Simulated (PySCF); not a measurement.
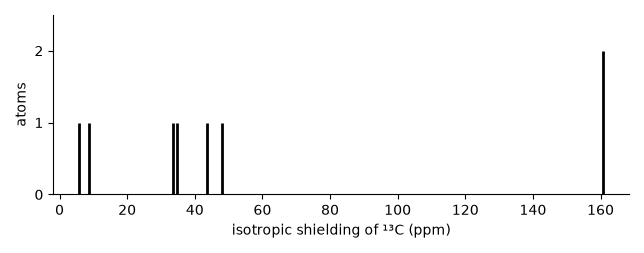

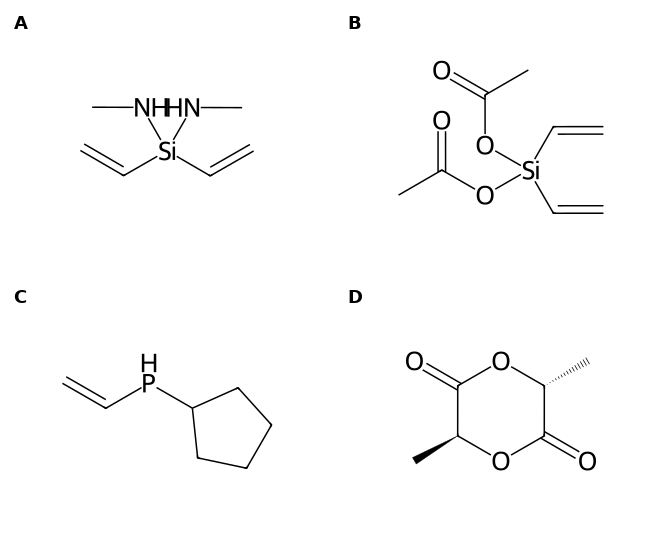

The sticks are computed shieldings of one of the molecules, for one fixed geometry (PBE0-D3(BJ)/def2-SVP) with near-equal lines merged to their mean. Low shielding means a high chemical shift. Method: GIAO ωB97X-D/pcSseg-1 NMR shielding, non-relativistic, gas phase (PySCF 2.14.0).

Which molecule gives this pattern?

Answer. B, `C=C[Si](C=C)(OC(C)=O)OC(C)=O`. Its 8 C atoms give lines at 5.9, 8.6, 33.6, 34.6, 43.6, 48.1, 160.7 (2 atoms) ppm.

Run times: 4 timed runs behind this (wB97X-D/pcSseg-1 NMR shielding) took 27 to 91 s of wall time each, on 1 to 2 threads of various AMD EPYC and Intel Xeon processors. Shared hosts.
